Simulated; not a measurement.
**Br₃FTi (SMILES [F][Ti]([Br])([Br])[Br]): density, localisation and related maps**

Input

```
crystal:
  periodic: [false, false, false]
  atoms:
    - symbol: Br
      position_ang: [1.199642, 1.357304, -0.757710]
    - symbol: Br
      position_ang: [2.509731, -2.155227, -1.216706]
    - symbol: Br
      position_ang: [2.143740, -0.714873, 2.255558]
    - symbol: F
      position_ang: [-0.370292, -1.386453, 0.215526]
    - symbol: Ti
      position_ang: [1.230013, -0.778110, 0.131314]
basis:
  gaussian: {orbitals: def2-TZVPD}
output: {forces: true, orbitals: {seedname: orbitals}}
hamiltonian: {xc: pbe0}
```

Run with:

```sh
dft run input.yaml --threads 2 --pin off --max-ram 6090MiB --events-out events.jsonl --progress --plain --runs-dir runs
```

Geometry: PBE0-D4/def2-SVP.

Computed with isolated molecule in a Gaussian basis; Kohn-Sham density functional theory, functional PBE0.

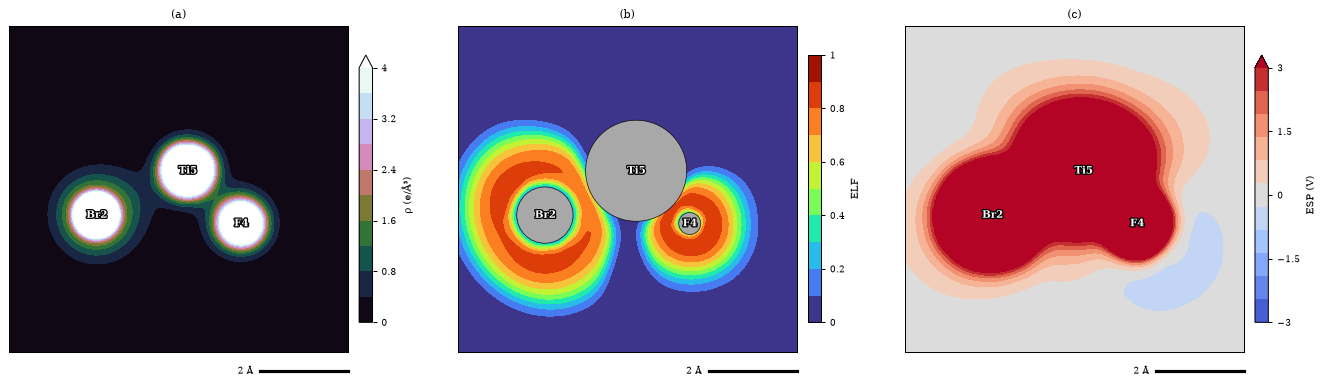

Figure 1. (a) electron density; (b) ELF; (c) molecular electrostatic potential on the plane of atoms Br2, Ti5 and F4. Grey discs cover the atomic cores in the ELF map.

What do the fields say about this system?

Atoms in the plane: Br, F and Ti. Ti–F (1.71 Å): ρ is about 1.2 e/Å³ halfway; the ELF peaks at about 0.85 in the valence shell of F, 0.5 Å from its nucleus, and drops to about 0.25 between the two atoms. Ti–Br (2.31 Å): ρ is about 0.66 e/Å³ halfway; the ELF peaks at about 0.75 in the valence shell of Br, 1.0 Å from its nucleus, and is about 0.60 at the midpoint. In this plane, outside the dense part of the molecule, the potential is most negative (−0.4 V) near F4.

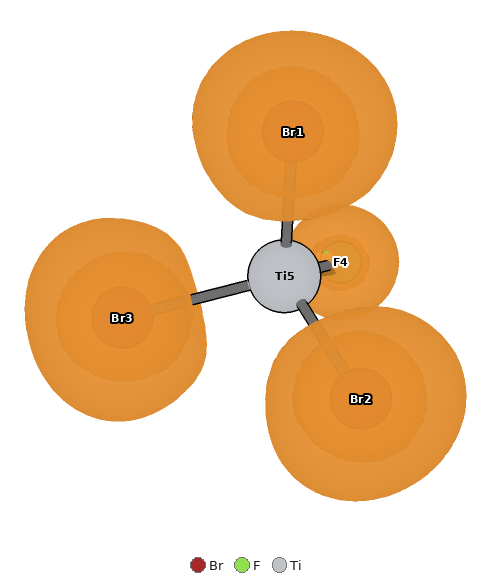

Figure 2. Isosurface of the electron localisation function at 0.75 (orange), seen at a tilt. Core shells and regions of very low density are left out.

What do the ELF domains correspond to?

The ELF exceeds this value in three regions wrapped around Br (the valence shell of each) and one region wrapped around F (its valence shell).

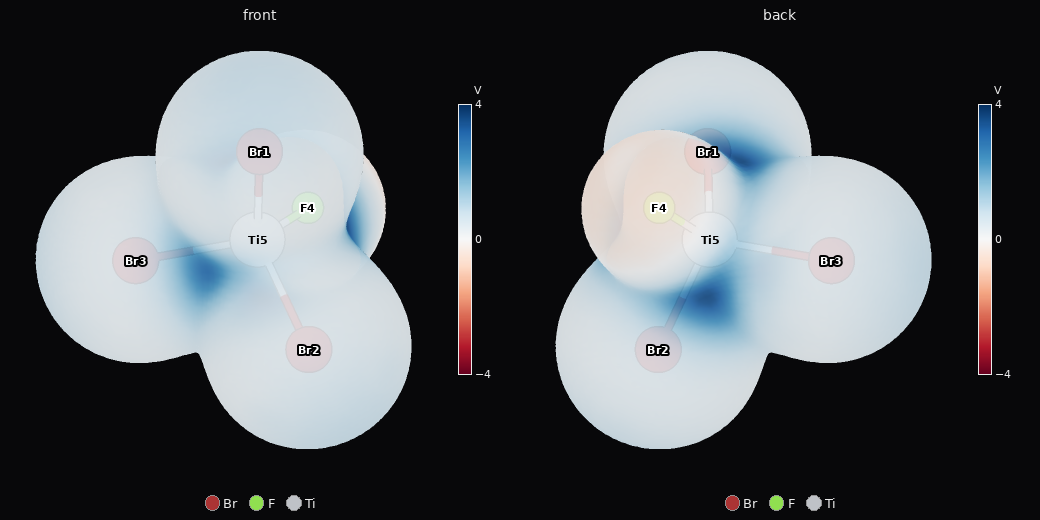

Figure 3. The electrostatic potential painted on the density surface at 0.004 e/bohr³, seen from the front and from behind; red is negative and blue positive.

Where is the surface potential most negative and most positive?

The most negative region (about −0.4 V) lies over F4, the most positive (about +3.4 V) over Ti5. Br1 shows a σ-hole: about +0.8 V at the tip opposite its bond, against about +0.3 V on its flanks. Br2 shows a σ-hole: about +0.8 V at the tip opposite its bond, against about +0.3 V on its flanks. Br3 shows a σ-hole: about +0.8 V at the tip opposite its bond, against about +0.3 V on its flanks.

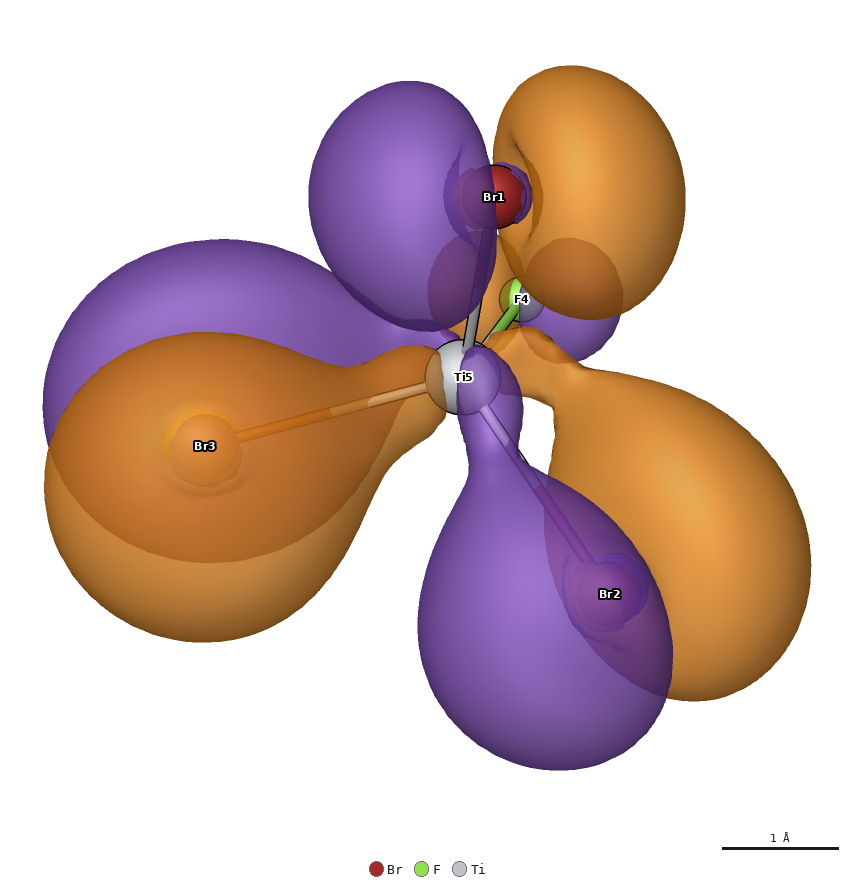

Figure 4. The HOMO−1 at ±0.06 Å⁻³ᐟ² (orange and purple are the two phases), seen at a tilt.

Describe this orbital and give its energy.

It lies mainly on Br3 (about 50 %), Br2 (about 30 %), Br1 (about 10 %) and Ti5 (about 5 %); largely a combination of lone pairs on Br3, Br2 and Br1. It is one of a degenerate set, so its orientation is arbitrary. Its energy is −9.16 eV.

The run behind this (5 atoms in its input) took 24 s on 2 threads of Arm Neoverse V2. The host was shared, so the time is rough. The program was a development build.
